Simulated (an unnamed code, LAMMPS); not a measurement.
# Gaps and forces of liquid Na2CO3 at 1140 K (192 atoms) up the ladder of functionals, part 3 of 4

Wanted: a ladder of functionals for liquid Na2CO3 at 1140 K (192 atoms) at one geometry.

unnamed code; Kohn-Sham DFT, PBE, PAW (set soft_2), plane waves.

The cell: 32 C, 96 O and 64 Na. The network of bonds at the start is that of the classical potential that made the cell. Sampling is at Γ alone, for a cell whose shortest periodic width is 14 Å.

So far. Step 5 (Functional r2SCAN (500 eV)): Forces differ from the reference by 220 meV/Å r.m.s., 11 % of their size; the pressure by -2.7 GPa and the gap by +0.52 eV. Step 6 (Functional LDA): Forces differ from the reference by 310 meV/Å r.m.s., 15 % of their size; the pressure by -4.8 GPa and the gap by -0.15 eV.

## (7) Functional HSE06, support functions

HSE06 mixes in a quarter of exact exchange at short range, which counters self-interaction, at a higher cost. Besides, the program derives a nominal cutoff of 464 eV for this run, against the reference's 420 and the basis becomes support functions.

This step: Kohn-Sham DFT, HSE06, PAW (set soft_2), localised support functions (medium) (unnamed code).

input.yaml

```yaml
crystal:
  lattice:
    - [14.19262, 0.0, 0.0]
    - [0.0, 14.19262, 0.0]
    - [0.0, 0.0, 14.19262]
  atoms:
    [... the 192 atom lines of step 3 ...]
kpoints:
  mp_grid: { grid: [1, 1, 1] }
hamiltonian:
  xc: hse06
scf:
  occupations: { method: gaussian, width: 0.025 }
  eigensolver: { kind: { support_functions: { accuracy: medium } } }
  mixing: { beta: 0.4 }
  max_iter: 150
output:
  forces: true
  stress: true
  populations: true
  dos:
    method: { smearing: { sigma: 0.08 } }
    de: 0.1
    projected: { site_lists: { C: [C], Na: [Na], O: [O] } }
```

Command:

```
> dft run input.yaml --threads 5 --pin off --max-ram 81920MiB --backend cuda --events-out ev --progress --plain --runs-dir out
```

Numbers of over 12 decimals in the logs are rounded to 6 here.

The program printed:

```text
Warning: scf.eigensolver.kind.support_functions: disabling space-group detection — the functions' gradient is summed over unrotated k-points, so no spatial operation reduces the k-mesh or symmetrises the density; time reversal is kept, so that k and −k are solved as one point where they differ and the mesh holds both, and exact exchange and, on two spinor components, a DFT+U term hold to it where the run has them: [...]
Warning: basis.ecutwfc = 464 eV, auto-derived: no grid that the accuracy of the support functions lays serves the files at the lower one that their records recommend; a deck with other species or settings can derive another value
settings of this run that can trade accuracy for cost: scf.eigensolver.kind.support_functions [...]
[...]
GPU FFT provider: cuFFT
GPU libraries: cuBLAS 13.8.2, cuFFT 12.4.0, cuSOLVER 12.3.4
Crystal: 192 atoms, lattice volume = 2858.826 Å³
Basis set: ecut = 464 eV, 64973 PW (Γ), exchange–correlation on 240×240×240 points (8 copies of the dense FFT grid, shifted against one another)
Bands: 768, of which v1, the nominal top of the filled ones, is band 640 counted from 1 (639 counted from 0)
Symmetry: 1 space group operations
k-points: 1
[...]
GPU buffer pool allocated for 1728000 grid points (all kernels)
Eigensolver: Support functions (medium, 84×84×84 points, laid for a spacing of at most 0.183426 Å, radius 4.077946 Å, 2 species' potentials softened for the grid, 3 wholly corrected for its errors in the mean over positions, 3 with the egg-box correction, [...]
[...]
Frozen-core exchange: fock
SCF iter   1: F=—  HF=-157724.493908 eV  |F-HF|=—  |Δ(HF+E_count)|=         —  Δρ=1.01e-1  dr2=2.57e2  ethr=1.00e-1
[...]
SCF iter  16: F=—  HF=-157678.398047 eV  |F-HF|=—  |Δ(HF+E_count)|=   9.34e-4  Δρ=1.04e-5  dr2=5.21e-6  ethr=1.13e-9  κ⁻¹=1.2e-5(r=8)
SCF iter  17: F=-157678.399625 eV  HF=-157678.399626 eV  |F-HF|=1.09e-6  |Δ(HF+E_count)|=   1.58e-3  Δρ=1.07e-5  dr2=2.65e-6  ethr=4.07e-10
No other occupation of the levels around the gap (3.195 eV) was tried. Of the excitations found among 13 occupied and 13 unoccupied levels over 5.89 eV the one that comes closest to being self-consistent, from an occupied level near O atom 37 (100 % of it band 639) into an unoccupied one near O atom 31 (85 % of it band 640), [...]
SCF 1 converged in 17 iterations: F = -157678.414673 eV  dr2 = 2.65e-6
[...]
output.dos: on the support functions the solved levels are converged up to 6.173 eV from the Fermi level, so that the curves end at 5.639 eV, below the run's highest bands: a larger scf.n_extra_bands or scf.max_iter (beside forces or a stress its default or more) can extend them
SCF converged after 17 iterations
[...]
Free energy (F): -157678.414673 eV
Frozen-core exchange: fock
[...]
Internal energy: -157678.414673 eV  (E = F + TS)
E sigma→0 (E₀):  -157678.414673 eV
Fermi energy:    3.428660 eV
[...]
Σ components = -157678.414673   (vs F -157678.414673, Δ=0.00e0)
Long-range exchange: its coarse grid errs by some 3.7e-4 eV a cell, by an estimate without the compensation charges of PAW files and what lies past its reach
--- Forces (eV/Å), atoms counted from 1 ---
  atom   1  C     -3.42599916    -0.01818215     1.64650094
  atom   2  O      0.95535607     0.25619833    -1.26071936
  atom   3  O      0.02242597     0.46914839    -0.32098604
  atom   4  O      1.22259395    -0.91735466    -1.06676243
[...]
atom 192  Na     0.21599439    -0.42027210     0.38660407
  max |Σ_I F_I| component: 2.77e-3 eV/Å
--- Stress (GPa, compression-positive) ---
       -0.147953      -0.025001       0.230918
       -0.025003      -0.395458       0.544706
        0.230921       0.544706       0.617863
  P = ⅓ Tr σ = 0.0248 GPa (0.248 kbar)
--- Band table (eV) ---
[...]
guard bands above this table: 48 of the run's 768 bands (output.publish_guard_bands: true publishes all)
--- Löwdin populations: 192 sites ---
  site symbol       q [e]
     0      C      3.3196
     1      O      6.7522
     2      O      6.6722
[...]
191     Na      8.1897
  spilling = 0.006763 (of n_electrons = 1280.000000)
```

The job ended after 49 s (1 × NVIDIA H100 80GB HBM3 with 5 threads of AMD EPYC 7R13 (Zen 3), shared host; peak memory 3.4 GiB; 73 s of CPU time).

That memory is the host's; the program planned up to 17 GiB on the GPU.

The program notes that the band table was not solved further than the SCF left it and it switched symmetry off.

Keys that differ from the reference: hamiltonian.xc = "hse06", support_functions.accuracy = "medium", scf.max_iter = 150 and scf.mixing.beta = 0.4.

Forces differ from the reference by 422 meV/Å r.m.s., 20 % of their size; the pressure by -3.1 GPa and the gap by +1.6 eV. It took 49 s and 17 cycles; the reference's time can't be set against it, since the two runs asked for unlike analyses. The two runs also began from different starting densities, which bears on cycles and time. Against plane waves with the same functional the forces differ by 6.2 meV/Å r.m.s.

## (8) Functional PBE0

PBE0 mixes in a quarter of exact exchange at all ranges.

This step: Kohn-Sham DFT, PBE0, PAW (set soft_2), plane waves (unnamed code).

input.yaml, the sections that differ from step 7:

```yaml
hamiltonian:
  xc: pbe0
scf:
  occupations: { method: gaussian, width: 0.025 }
output:
  forces: true
  stress: true
  populations: true
  dos:
    method: { smearing: { sigma: 0.08 } }
    de: 0.1
    projected: { site_lists: { C: [C], Na: [Na], O: [O] } }
  eigenvalues: true
# crystal, kpoints: as in step 7
```

The program printed:

```text
[...]
GPU FFT provider: cuFFT
GPU libraries: cuBLAS 13.8.2, cuFFT 12.4.0, cuSOLVER 12.3.4
Crystal: 192 atoms, lattice volume = 2858.826 Å³
Basis set: ecut = 420 eV, 55803 PW (Γ), exchange–correlation on 192×192×192 points (8 copies of the dense FFT grid, shifted against one another)
Bands: 832, of which v1, the nominal top of the filled ones, is band 640 counted from 1 (639 counted from 0)
Symmetry: 1 space group operations
[...]
k-points: 1
[...]
GPU buffer pool allocated for 884736 grid points (all kernels)
[...]
SCF iter   1: F=—  HF=-157687.875521 eV  |F-HF|=—  |Δ(HF+E_count)|=         —  Δρ=2.53e-3  dr2=3.71e-1  ethr=1.77e-3  ⟨swp⟩=14.0  Hψ=4734  notcnv=0  reapply=1
[...]
SCF iter   5: F=—  HF=-157687.892975 eV  |F-HF|=—  |Δ(HF+E_count)|=   3.15e-3  Δρ=1.47e-4  dr2=4.97e-4  ethr=3.05e-7  ⟨swp⟩=7.0  Hψ=1909  notcnv=0  defer=6
SCF iter   6: F=-157687.893573 eV  HF=-157687.893501 eV  |F-HF|=7.18e-5  |Δ(HF+E_count)|=   5.27e-4  Δρ=5.63e-5  dr2=6.15e-5  ethr=3.88e-8  ⟨swp⟩=5.0  Hψ=1775  notcnv=0  defer=6
SCF 1 stopped early in 6 iterations: F = -157687.893573 eV  dr2 = 6.15e-5
[...]
GPU FFT provider: cuFFT
GPU libraries: cuBLAS 13.8.2, cuFFT 12.4.0, cuSOLVER 12.3.4
[...]
GPU buffer pool allocated for 884736 grid points (all kernels)
[...]
Exchange kernel: α = 0.2500, full range, Wigner–Seitz truncation, v(0) = 6903.4792 eV·Å³, q-mesh 1×1×1, nearest image of the exchange supercell L = 14.19 Å, pair-density grid 72×72×72, without the augmentation charges, whose exchange is taken in its separable form (sized by the pseudopotential files, [...]
Frozen-core exchange: fock
SCF iter   1: F=—  HF=-157696.533911 eV  |F-HF|=—  |Δ(HF+E_count)|=         —  Δρ=8.74e-3  dr2=1.72e0  ethr=4.80e-8  ⟨swp⟩=20.0  Hψ=6010  notcnv=1  reapply=1
[...]
SCF iter   7: F=-157696.411688 eV  HF=-157696.411705 eV  |F-HF|=1.68e-5  |Δ(HF+E_count)|=   3.44e-4  Δρ=4.06e-5  dr2=5.95e-5  ethr=2.00e-9  ⟨swp⟩=7.0  Hψ=3532  notcnv=0
SCF 2 stopped early in 7 iterations: F = -157696.411688 eV  dr2 = 5.95e-5
[...]
hybrid outer 1: dexx = +5.639e-1 eV, tail = 7.06e-4 eV
GPU FFT provider: cuFFT
GPU libraries: cuBLAS 13.8.2, cuFFT 12.4.0, cuSOLVER 12.3.4
GPU buffer pool allocated for 884736 grid points (all kernels)
[...]
Frozen-core exchange: fock
SCF iter   1: F=—  HF=-157696.406657 eV  |F-HF|=—  |Δ(HF+E_count)|=         —  Δρ=7.06e-5  dr2=8.64e-5  ethr=2.76e-7  ⟨swp⟩=18.0  Hψ=3042  notcnv=0  reapply=1
[...]
SCF iter   6: F=—  HF=-157696.406649 eV  |F-HF|=—  |Δ(HF+E_count)|=   2.57e-8  Δρ=6.82e-7  dr2=1.39e-8  ethr=1.04e-11 (applied; sched 5.52e-12)  ⟨swp⟩=8.0  Hψ=1639  notcnv=0  defer=4
SCF iter   7: F=-157696.406649 eV  HF=-157696.406649 eV  |F-HF|=1.75e-10  |Δ(HF+E_count)|=   2.59e-9  Δρ=1.71e-7  dr2=4.02e-9  ethr=1.03e-11 (applied; sched 1.00e-12)  ⟨swp⟩=3.0  Hψ=1478  notcnv=0
SCF 3 converged in 7 iterations: F = -157696.406649 eV  dr2 = 4.02e-9
[...]
GPU FFT provider: cuFFT
GPU libraries: cuBLAS 13.8.2, cuFFT 12.4.0, cuSOLVER 12.3.4
GPU buffer pool allocated for 884736 grid points (all kernels)
[...]
Frozen-core exchange: fock
SCF iter   1: F=—  HF=-157696.406650 eV  |F-HF|=—  |Δ(HF+E_count)|=         —  Δρ=1.16e-6  dr2=1.05e-8  ethr=5.03e-11  ⟨swp⟩=20.0  Hψ=3448  notcnv=10  reapply=1
SCF iter   2: F=-157696.406650 eV  HF=-157696.406650 eV  |F-HF|=2.91e-10  |Δ(HF+E_count)|=   3.06e-9  Δρ=3.07e-7  dr2=1.31e-9  ethr=1.81e-11 (applied; sched 1.00e-12)  ⟨swp⟩=2.0  Hψ=1476  notcnv=0
SCF 4 converged in 2 iterations: F = -157696.406650 eV  dr2 = 1.31e-9
[...]
Free energy (F): -157696.406650 eV
Frozen-core exchange: fock
[...]
Internal energy: -157696.406650 eV  (E = F + TS)
E sigma→0 (E₀):  -157696.406650 eV
Fermi energy:    3.400668 eV
[...]
Σ components = -157696.406650   (vs F -157696.406650, Δ=-2.91e-11)
--- Forces (eV/Å), atoms counted from 1 ---
  atom   1  C     -3.42775938    -0.01699183     1.65065017
  atom   2  O      0.95011415     0.25898293    -1.25892434
  atom   3  O      0.02930819     0.47644121    -0.32210151
  atom   4  O      1.22459791    -0.92596814    -1.06775674
[...]
atom 192  Na     0.21772803    -0.42081769     0.38759767
  max |Σ_I F_I| component: 1.11e-4 eV/Å
--- Stress (GPa, compression-positive) ---
       -0.155166      -0.024744       0.230032
       -0.024744      -0.407068       0.543231
        0.230032       0.543231       0.605210
  P = ⅓ Tr σ = 0.0143 GPa (0.143 kbar)
--- Band table (eV) ---
[...]
--- Löwdin populations: 192 sites ---
  site symbol       q [e]
     0      C      3.3188
     1      O      6.7526
     2      O      6.6726
[...]
191     Na      8.1896
  spilling = 0.006751 (of n_electrons = 1280.000000)
```

Elapsed: 2.4 min, on 1 × NVIDIA H100 80GB HBM3 with 5 threads; peak memory 10 GiB; 9.4 min of CPU time.

That memory is the host's; the program planned up to 10.9 GiB on the GPU.

Forces differ from the reference by 420 meV/Å r.m.s., 20 % of their size; the pressure by -3.1 GPa and the gap by +2.4 eV. It took 2.4 min and 22 cycles; the reference's time can't be set against it, since the two runs asked for unlike analyses.

## (9) Functional PBEsol

PBEsol restores the gradient expansion of exchange for slowly varying densities and usually gives shorter bonds in solids than PBE.

This step: Kohn-Sham DFT, PBEsol, PAW (set soft_2), plane waves (unnamed code).

Changes to input.yaml since step 8:

```diff
@@ -10,3 +10,3 @@
 hamiltonian:
-  xc: pbe0
+  xc: pbesol
 scf:
```

The program printed:

```text
[...]
GPU FFT provider: cuFFT
GPU libraries: cuBLAS 13.8.2, cuFFT 12.4.0, cuSOLVER 12.3.4
Crystal: 192 atoms, lattice volume = 2858.826 Å³
Basis set: ecut = 420 eV, 55803 PW (Γ), exchange–correlation on 192×192×192 points (8 copies of the dense FFT grid, shifted against one another)
Bands: 832, of which v1, the nominal top of the filled ones, is band 640 counted from 1 (639 counted from 0)
Symmetry: 1 space group operations
[...]
k-points: 1
[...]
GPU buffer pool allocated for 884736 grid points (all kernels)
[...]
SCF iter   1: F=—  HF=-156242.831140 eV  |F-HF|=—  |Δ(HF+E_count)|=         —  Δρ=7.83e-3  dr2=1.38e0  ethr=1.77e-3  ⟨swp⟩=6.0  Hψ=3399  notcnv=0  defer=27
[...]
SCF iter  10: F=—  HF=-156242.496148 eV  |F-HF|=—  |Δ(HF+E_count)|=   2.13e-6  Δρ=3.13e-6  dr2=2.87e-7  ethr=1.21e-10  ⟨swp⟩=3.0  Hψ=1345  notcnv=0  defer=187
SCF iter  11: F=-156242.496148 eV  HF=-156242.496148 eV  |F-HF|=3.96e-8  |Δ(HF+E_count)|=   3.17e-7  Δρ=1.17e-6  dr2=4.34e-8  ethr=7.81e-12  ⟨swp⟩=12.0  Hψ=4458  notcnv=0
SCF 1 converged in 11 iterations: F = -156242.496148 eV  dr2 = 4.34e-8
[...]
SCF converged after 11 iterations
Free energy (F): -156242.496148 eV
[...]
Internal energy: -156242.496148 eV  (E = F + TS)
E sigma→0 (E₀):  -156242.496148 eV
Fermi energy:    3.841302 eV
[...]
Σ components = -156242.496148   (vs F -156242.496148, Δ=0.00e0)
--- Forces (eV/Å), atoms counted from 1 ---
  atom   1  C     -3.33968060     0.11740131     1.58686620
  atom   2  O      0.34059244     0.36915773    -0.89974151
  atom   3  O      0.55432597     1.05593958    -0.38255983
  atom   4  O      1.34861701    -1.73096413    -1.21818235
[...]
atom 192  Na     0.19982591    -0.41742461     0.38693425
  max |Σ_I F_I| component: 1.33e-4 eV/Å
--- Stress (GPa, compression-positive) ---
        1.569207      -0.047300       0.044856
       -0.047300       0.998152       0.450952
        0.044856       0.450952       1.772778
  P = ⅓ Tr σ = 1.4467 GPa (14.467 kbar)
--- Band table (eV) ---
[...]
--- Löwdin populations: 192 sites ---
  site symbol       q [e]
     0      C      3.3874
     1      O      6.7134
     2      O      6.6361
[...]
191     Na      8.2118
  spilling = 0.006810 (of n_electrons = 1280.000000)
```

The job ended after 4 s (1 × NVIDIA H100 80GB HBM3 with 5 threads; peak memory 1.4 GiB; 5.8 s of CPU time).

That memory is the host's; the program planned up to 7.8 GiB on the GPU.

Forces differ from the reference by 114 meV/Å r.m.s., 5.5 % of their size; the pressure by -1.7 GPa and the gap by +0.022 eV.

## (10) Functional B3LYP

B3LYP mixes in a fifth of exact exchange at all ranges, with LYP correlation.

This step: Kohn-Sham DFT, B3LYP, PAW (set soft_2), plane waves (unnamed code).

Changes to input.yaml since step 9:

```diff
@@ -10,3 +10,3 @@
 hamiltonian:
-  xc: pbesol
+  xc: b3lyp
 scf:
```

The program printed:

```text
[...]
GPU FFT provider: cuFFT
GPU libraries: cuBLAS 13.8.2, cuFFT 12.4.0, cuSOLVER 12.3.4
Crystal: 192 atoms, lattice volume = 2858.826 Å³
Basis set: ecut = 420 eV, 55803 PW (Γ), exchange–correlation on 192×192×192 points (8 copies of the dense FFT grid, shifted against one another)
Bands: 832, of which v1, the nominal top of the filled ones, is band 640 counted from 1 (639 counted from 0)
Symmetry: 1 space group operations
[...]
k-points: 1
[...]
GPU buffer pool allocated for 884736 grid points (all kernels)
[...]
SCF iter   1: F=—  HF=-158100.949171 eV  |F-HF|=—  |Δ(HF+E_count)|=         —  Δρ=9.92e-3  dr2=1.87e0  ethr=1.77e-3  ⟨swp⟩=16.0  Hψ=4714  notcnv=0  reapply=1
[...]
SCF iter   5: F=—  HF=-158100.412060 eV  |F-HF|=—  |Δ(HF+E_count)|=   4.97e-3  Δρ=1.60e-4  dr2=4.37e-4  ethr=2.10e-6  ⟨swp⟩=6.0  Hψ=1786  notcnv=0  defer=4
SCF iter   6: F=-158100.412287 eV  HF=-158100.412324 eV  |F-HF|=3.69e-5  |Δ(HF+E_count)|=   2.64e-4  Δρ=7.90e-5  dr2=1.34e-4  ethr=3.42e-8  ⟨swp⟩=5.0  Hψ=1873  notcnv=0  defer=4
SCF 1 stopped early in 6 iterations: F = -158100.412287 eV  dr2 = 1.34e-4
[...]
GPU FFT provider: cuFFT
GPU libraries: cuBLAS 13.8.2, cuFFT 12.4.0, cuSOLVER 12.3.4
[...]
GPU buffer pool allocated for 884736 grid points (all kernels)
[...]
Frozen-core exchange: fock
SCF iter   1: F=—  HF=-158144.557032 eV  |F-HF|=—  |Δ(HF+E_count)|=         —  Δρ=7.16e-3  dr2=1.17e0  ethr=1.05e-7  ⟨swp⟩=20.0  Hψ=5756  notcnv=1  reapply=1
[...]
SCF iter   6: F=—  HF=-158144.398874 eV  |F-HF|=—  |Δ(HF+E_count)|=   5.63e-3  Δρ=2.66e-4  dr2=1.87e-3  ethr=9.00e-8  ⟨swp⟩=6.0  Hψ=2036  notcnv=0  defer=1
SCF iter   7: F=-158144.398325 eV  HF=-158144.398345 eV  |F-HF|=1.95e-5  |Δ(HF+E_count)|=   5.29e-4  Δρ=4.49e-5  dr2=4.18e-5  ethr=9.00e-8  ⟨swp⟩=4.0  Hψ=1840  notcnv=0
SCF 2 stopped early in 7 iterations: F = -158144.398325 eV  dr2 = 4.18e-5
[...]
hybrid outer 1: dexx = +2.788e-1 eV, tail = 3.14e-4 eV
GPU FFT provider: cuFFT
GPU libraries: cuBLAS 13.8.2, cuFFT 12.4.0, cuSOLVER 12.3.4
GPU buffer pool allocated for 884736 grid points (all kernels)
[...]
Frozen-core exchange: fock
SCF iter   1: F=—  HF=-158144.396216 eV  |F-HF|=—  |Δ(HF+E_count)|=         —  Δρ=5.61e-5  dr2=5.33e-5  ethr=1.23e-7  ⟨swp⟩=20.0  Hψ=3265  notcnv=0  reapply=1
[...]
SCF iter   5: F=—  HF=-158144.396203 eV  |F-HF|=—  |Δ(HF+E_count)|=   6.13e-8  Δρ=1.12e-6  dr2=1.70e-8  ethr=1.86e-11  ⟨swp⟩=5.0  Hψ=1683  notcnv=0  defer=2
SCF iter   6: F=-158144.396204 eV  HF=-158144.396204 eV  |F-HF|=8.12e-9  |Δ(HF+E_count)|=   1.06e-7  Δρ=9.55e-7  dr2=1.16e-8  ethr=1.01e-11 (applied; sched 1.00e-12)  ⟨swp⟩=10.0  Hψ=1605  notcnv=0
SCF 3 converged in 6 iterations: F = -158144.396204 eV  dr2 = 1.16e-8
[...]
Free energy (F): -158144.396204 eV
Frozen-core exchange: fock
[...]
Internal energy: -158144.396204 eV  (E = F + TS)
E sigma→0 (E₀):  -158144.396204 eV
Fermi energy:    3.467984 eV
[...]
Σ components = -158144.396204   (vs F -158144.396204, Δ=0.00e0)
--- Forces (eV/Å), atoms counted from 1 ---
  atom   1  C     -3.34656492    -0.04912238     1.58045827
  atom   2  O      0.66884340     0.31064992    -1.12267952
  atom   3  O      0.16963261     0.64318702    -0.35354074
  atom   4  O      1.26525753    -1.14858034    -1.12807762
[...]
atom 192  Na     0.20054428    -0.44729277     0.37186773
  max |Σ_I F_I| component: 2.76e-4 eV/Å
--- Stress (GPa, compression-positive) ---
        0.932065      -0.062628       0.148225
       -0.062629       0.545891       0.522242
        0.148226       0.522242       1.480594
  P = ⅓ Tr σ = 0.9862 GPa (9.862 kbar)
--- Band table (eV) ---
[...]
--- Löwdin populations: 192 sites ---
  site symbol       q [e]
     0      C      3.3135
     1      O      6.7505
     2      O      6.6713
[...]
191     Na      8.1958
  spilling = 0.006749 (of n_electrons = 1280.000000)
```

It took 2.4 min on 1 × NVIDIA H100 80GB HBM3 with 5 threads; peak memory 10 GiB.

That memory is the host's; the program planned up to 10.9 GiB on the GPU.

Forces differ from the reference by 314 meV/Å r.m.s., 15 % of their size; the pressure by -2.1 GPa and the gap by +1.9 eV. It took 2.4 min and 19 cycles; the reference's time can't be set against it, since the two runs asked for unlike analyses.

## (11) The ladder side by side

Differences are against the plane-wave reference (Kohn-Sham DFT, PBE, PAW (set soft_2), plane waves), whose r.m.s. force component is 2.09 eV/Å. Times are for 1 × NVIDIA H100 80GB HBM3 with 5 threads of AMD EPYC 7R13 (Zen 3), shared host. The reference's time includes grids, which some other runs skip.

```csv
run,"Δ force, r.m.s. (meV/Å)",share of r.m.s. force (%),Δ pressure (GPa),Δ gap (eV),cycles,time,host memory (GiB),planned on the GPU (GiB)
reference,-,-,-,-,11,4.4 s,1.4,7.8
functional HSE06,418,20.0,-3.08,1.60,21,2.4 min,10,11
functional r2SCAN (500 eV),220,10.5,-2.68,0.519,11,5.8 s,1.7,9.4
functional LDA,310,14.8,-4.76,-0.150,11,3.6 s,1.4,7.8
"functional HSE06, support functions",422,20.2,-3.10,1.60,17,49 s,3.4,17
functional PBE0,420,20.1,-3.11,2.37,22,2.4 min,10,11
functional PBEsol,114,5.47,-1.68,0.0223,11,4 s,1.4,7.8
functional B3LYP,314,15.0,-2.14,1.90,19,2.4 min,10,11
```

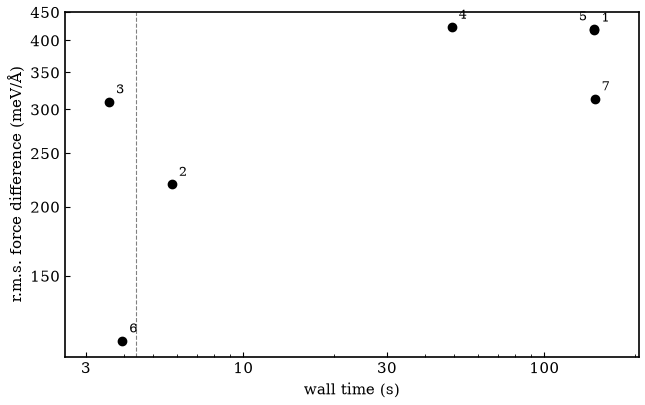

Force difference from the reference against wall time; the dashed line marks the reference's time. Points: 1 functional HSE06; 2 functional r2SCAN (500 eV); 3 functional LDA; 4 functional HSE06, support functions; 5 functional PBE0; 6 functional PBEsol; 7 functional B3LYP.

(Part 3 of 4 ends here.)

[Logs are printed without paths, hosts, clocks, repeated set-up lines and the standing remarks that a program may print on its own settings, such as how far it seeks lower states.]

[Hosts, paths, dates, database ids (printed as entryN), source tags and the programs' standing remarks are cut or masked in the printed files.]
